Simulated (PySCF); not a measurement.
# triplet CHCl2F at 6 levels

Aim: a comparison of 6 runs (UHF/STO-3G, U-wB97M-V/def2-SVPD, U-wB97X/def2-SVPD, UB2PLYP/def2-SVPD, UTPSS/def2-SVPD, USCS-MP2/def2-SVPD) of triplet CHCl2F. Input form: a Python script.

Program for the calculation: PySCF 2.14.0.

2 further runs of the same task are left out: 2 set aside as unsound or not needed. Runs told in other sessions of the task aren't counted.

## 1. The molecule

CHCl2F has 5 atoms, charge 0, and is taken as a triplet. SMILES of the parent species: `FC(Cl)Cl`. The shape is that of a PBE0-D4/def2-TZVP optimisation. That shape belongs to the parent species and isn't relaxed for this state.

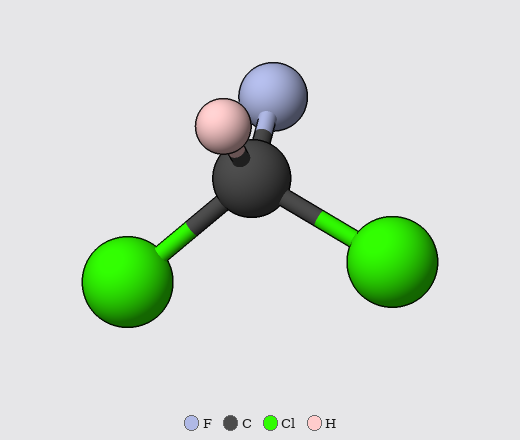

The structure, seen from a chosen angle (fluorine light blue, carbon dark grey, chlorine green, hydrogen pink).

## 2. The energy at UHF/STO-3G (run 1)

job.py

```python
from pyscf import gto, scf

system = gto.M(
    atom=[
    ('F', (-0.590600, 0.132500, 1.230400)),
    ('C', (0.006400, 0.099400, 0.030700)),
    ('Cl', (1.459900, -0.886800, 0.126900)),
    ('Cl', (-1.120400, -0.525200, -1.167100)),
    ('H', (0.294600, 1.106400, -0.262500)),
],
    charge=0,
    verbose=3,
    max_memory=1860,
    basis='sto-3g',
    spin=2,
)

myscf = scf.UHF(system)
myscf.conv_tol = 1e-10
myscf.kernel()
if not myscf.converged:
    myscf = myscf.newton().run(myscf.mo_coeff, myscf.mo_occ)

e_final = myscf.e_tot
print('E(%s) = %.9f' % ('HF', e_final))
```

On the command line:

```bash
$ OMP_NUM_THREADS=1 python job.py
```

The log of the run:

```text
WARN: HOMO 0.160571606680179 >= LUMO -0.410301738856449

WARN: HOMO -0.0781697830573818 >= LUMO -0.0968216735417258

converged SCF energy = -1044.8159404562  <S^2> = 2.0192277  2S+1 = 3.0127912
E(HF) = -1044.815940456
```

Run time: 0.4 s. Hardware: 1 thread of AMD EPYC 9R45 (Zen 5), shared host; peak memory 0.1 GiB.

## 3. The energy at U-wB97M-V/def2-SVPD (run 2)

calc.py

```python
from pyscf import gto, dft

mol = gto.M(
    atom=[
    ('F', (-0.590600, 0.132500, 1.230400)),
    ('C', (0.006400, 0.099400, 0.030700)),
    ('Cl', (1.459900, -0.886800, 0.126900)),
    ('Cl', (-1.120400, -0.525200, -1.167100)),
    ('H', (0.294600, 1.106400, -0.262500)),
],
    spin=2,
    charge=0,
    verbose=3,
    basis='def2-svpd',
    max_memory=1860,
)

calc0 = dft.UKS(mol)
calc0.xc = 'wb97m-v'
calc0.nlcgrids.level = 1
calc0.conv_tol = 1e-10
calc0.grids.level = 5
calc0.kernel()
if not calc0.converged:
    calc0 = calc0.newton().run(calc0.mo_coeff, calc0.mo_occ)

etot = calc0.e_tot
print(f'total energy: {etot:.8f} hartree')
```

On the command line:

```bash
$ OMP_NUM_THREADS=1 python calc.py
```

The log of the run:

```text
WARN: HOMO 0.0125218580326685 >= LUMO -0.367682422366593

WARN: HOMO -0.230697019563043 >= LUMO -0.294635692384341

WARN: HOMO -0.167010745937936 >= LUMO -0.242265366854133

WARN: HOMO -0.165754365040561 >= LUMO -0.223927321804845

WARN: HOMO -0.166934659950155 >= LUMO -0.220844995951206

WARN: HOMO -0.167434692996695 >= LUMO -0.2193096600135

WARN: HOMO -0.167893053398054 >= LUMO -0.218696777633367

WARN: HOMO -0.167635095103587 >= LUMO -0.218708434843247

WARN: HOMO -0.167597683596645 >= LUMO -0.218892982553847

WARN: HOMO -0.167502947185951 >= LUMO -0.218853434372318

WARN: HOMO -0.167532044295291 >= LUMO -0.218886425085774

WARN: HOMO -0.16746858422407 >= LUMO -0.218848046536698

WARN: HOMO -0.167505876978101 >= LUMO -0.218873691213885

WARN: HOMO -0.16748504945663 >= LUMO -0.218883765435309

WARN: HOMO -0.167477054097319 >= LUMO -0.218879114058373

WARN: HOMO -0.167480775816279 >= LUMO -0.218887957233033

WARN: HOMO -0.167478441637366 >= LUMO -0.218886369723893

WARN: HOMO -0.167478848156647 >= LUMO -0.218887266566392

WARN: HOMO -0.167478701422932 >= LUMO -0.218887250658545

WARN: HOMO -0.167478646786036 >= LUMO -0.218887341093115

WARN: HOMO -0.167478616662379 >= LUMO -0.218887288101656

WARN: HOMO -0.167478739680946 >= LUMO -0.218887441763897

WARN: HOMO -0.167479032152305 >= LUMO -0.218887407016972

WARN: HOMO -0.167478945234418 >= LUMO -0.218887334110824

WARN: HOMO -0.167479002840342 >= LUMO -0.218887549230769

converged SCF energy = -1058.21078279244  <S^2> = 2.0078432  2S+1 = 3.0052243
total energy: -1058.21078279 hartree
```

Wall time 1.7 min (1 thread of AMD EPYC 9R45 (Zen 5), shared host); peak memory 0.62 GiB.

Runs 3 to 4 aren't shown in full; the table further down has their settings and results.

## 4. A single-point energy at UTPSS/def2-SVPD (run 5)

geometry.xyz

```xyz
5

F     -0.590600     0.132500     1.230400
C      0.006400     0.099400     0.030700
Cl     1.459900    -0.886800     0.126900
Cl    -1.120400    -0.525200    -1.167100
H      0.294600     1.106400    -0.262500
```

job.py

```python
from pyscf import gto, dft

mol = gto.M(
    atom='geometry.xyz',
    spin=2,
    charge=0,
    max_memory=1860,
    verbose=3,
    basis='def2-svpd',
)

mf = dft.UKS(mol)
mf.xc = 'tpss'
mf.grids.level = 5
mf.conv_tol = 1e-10
mf.kernel()
if not mf.converged:
    mf = mf.newton().run(mf.mo_coeff, mf.mo_occ)

etot = mf.e_tot
print('E = %.10f Eh' % etot)
```

On the command line:

```bash
$ OMP_NUM_THREADS=1 python job.py
```

The log of the run:

```text
WARN: HOMO -0.0501529371518048 >= LUMO -0.323424720097202

WARN: HOMO -0.0947989003465626 >= LUMO -0.295342369423803

WARN: HOMO -0.0735136021193985 >= LUMO -0.285487229778847

WARN: HOMO -0.0658598916203226 >= LUMO -0.293639889152685

WARN: HOMO -0.0778516893194885 >= LUMO -0.298735543328964

WARN: HOMO -0.0733723421462189 >= LUMO -0.294577131084696

WARN: HOMO -0.0733579351330556 >= LUMO -0.2946731445264

WARN: HOMO -0.0740254288990241 >= LUMO -0.295430331714925

WARN: HOMO -0.0740432590518947 >= LUMO -0.2953198454877

WARN: HOMO -0.0740047054238482 >= LUMO -0.295266138277185

WARN: HOMO -0.0740127309287089 >= LUMO -0.295293718457791

WARN: HOMO -0.0740085346130974 >= LUMO -0.295288608072073

WARN: HOMO -0.0740083052535194 >= LUMO -0.295288313790942

WARN: HOMO -0.0740095224304649 >= LUMO -0.295289205107516

WARN: HOMO -0.0740085155335648 >= LUMO -0.295288724676358

WARN: HOMO -0.0740093573286464 >= LUMO -0.295289020830105

converged SCF energy = -1058.39021056531  <S^2> = 2.0039059  2S+1 = 3.0026028
E = -1058.3902105653 Eh
```

Run time: 28 s. Hardware: 1 thread of AMD EPYC 9R45 (Zen 5), shared host; peak memory 0.6 GiB.

## 5. The energy at USCS-MP2/def2-SVPD (run 6)

run.py

```python
from pyscf import gto, scf, mp

molecule = gto.M(
    atom='''
F     -1.116072     0.250389     2.325119
C      0.012094     0.187839     0.058015
Cl     2.758811    -1.675809     0.239806
Cl    -2.117249    -0.992484    -2.205499
H      0.556713     2.090793    -0.496053
''',
    unit='bohr',
    spin=2,
    max_memory=1860,
    verbose=3,
    basis='def2-svpd',
)

mf = scf.UHF(molecule)
mf.conv_tol = 1e-10
mf.kernel()
if not mf.converged:
    mf = mf.newton().run(mf.mo_coeff, mf.mo_occ)

pt = mp.MP2(mf, frozen=12).run()
energy = mf.e_tot + 1.2 * pt.e_corr_os + pt.e_corr_ss / 3
print('E = %.10f Eh' % energy)
```

On the command line:

```bash
$ OMP_NUM_THREADS=1 python run.py
```

The log of the run:

```text
WARN: HOMO 0.0550380190319277 >= LUMO -0.375834042256687

WARN: HOMO -0.228476019646379 >= LUMO -0.295210622945561

WARN: HOMO -0.166081163472215 >= LUMO -0.212441797136369

WARN: HOMO -0.175952114263467 >= LUMO -0.17931398580795

converged SCF energy = -1056.18968424925  <S^2> = 2.0450426  2S+1 = 3.0298796
E(UMP2) = -1056.83722186873  E_corr = -0.647537619485276
E(SCS-UMP2) = -1056.80927798621  E_corr = -0.619593736968416
E = -1056.8092779862 Eh
```

Wall time 3.9 s (1 thread of AMD EPYC 9R45 (Zen 5), shared host); peak memory 0.3 GiB.

## 6. The series

| run | level | integration grid | nlc grid | energy (Eh) | dipole moment (D) of the reference | HOMO energy (eV) | ⟨S²⟩ | wall time |
| --- | --- | --- | --- | --- | --- | --- | --- | --- |
| 1 | UHF/STO-3G | – | – | -1044.815940 | 1.65 | -2.77 | 2.019 | 0.4 s |
| 2 | U-wB97M-V/def2-SVPD | 5 | 1 | -1058.210783 | 1.09 | -4.56 | 2.008 | 1.7 min |
| 3 | U-wB97X/def2-SVPD | 5 | – | -1058.254558 | 1.18 | -4.67 | 2.011 | 34 s |
| 4 | UB2PLYP/def2-SVPD | 5 | – | -1057.903172 | 1.19 | -3.67 | 2.017 | 20 s |
| 5 | UTPSS/def2-SVPD | 5 | – | -1058.390211 | 1.13 | -2.01 | 2.004 | 28 s |
| 6 | USCS-MP2/def2-SVPD | – | – | -1056.809278 | 1.31 | -5.32 | 2.045 | 3.9 s |

## 7. Results

| quantity | value |
| --- | --- |
| run 6: total energy | -1056.80928 Eh |
| run 6: dipole moment (Hartree–Fock density) | 1.31 D |
| run 6: HOMO energy (Hartree–Fock orbitals) (highest over α and β) | -5.32 eV |
| run 6: LUMO energy (Hartree–Fock orbitals) (lowest over α and β) | -4.57 eV |
| run 6: correlation energy (12 core orbitals frozen) | -619.6 mEh |
| run 6: ⟨S²⟩ of the reference determinant | 2.045 |

**Reading.** Over runs 1, 2, 3, 4, 5 the dipole moment (its size) runs from 1.09 D (U-wB97M-V/def2-SVPD) to 1.65 D (UHF/STO-3G). The two ends differ in method and basis. Totals of different functionals can't be ranked against each other. In run 1 the basis is minimal, so the values are rough. All runs together took 3.2 min, the longest 1.7 min.
